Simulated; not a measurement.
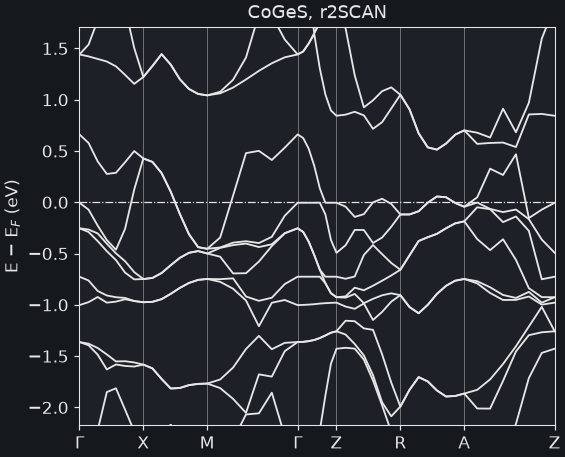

Band structure of CoGeS, space group P4/nmm, 6 atoms in the cell, a structure borrowed from another compound. Method: DFT with r2SCAN, PAW plane waves, no spin polarisation, 9×9×5 k mesh, Fermi-Dirac smearing of 0.1 eV. Energies are counted from the Fermi level. The path runs straight from each named point to the next.

A metal: 2 bands cross the Fermi level along this path. The last band that the electron count would fill rises to 0.43 eV above the Fermi level at X, leaving holes there, and the next band dips to 0.45 eV below it at M, holding electrons: an overlap of 0.88 eV. At X the nearest levels lie 0.75 eV below and 0.43 eV above the Fermi level.

The run has no spin polarisation, so a magnetic state may lie lower. The structure was built from a prototype or by substitution, so it need not be a known phase. The atoms aren't at rest in this cell (largest force 1.7 eV/Å), so the relaxed material can differ.

Time and hardware: the run behind this (6 atoms in its input) took 73 s on one thread (processor not recorded). The program was a development build.
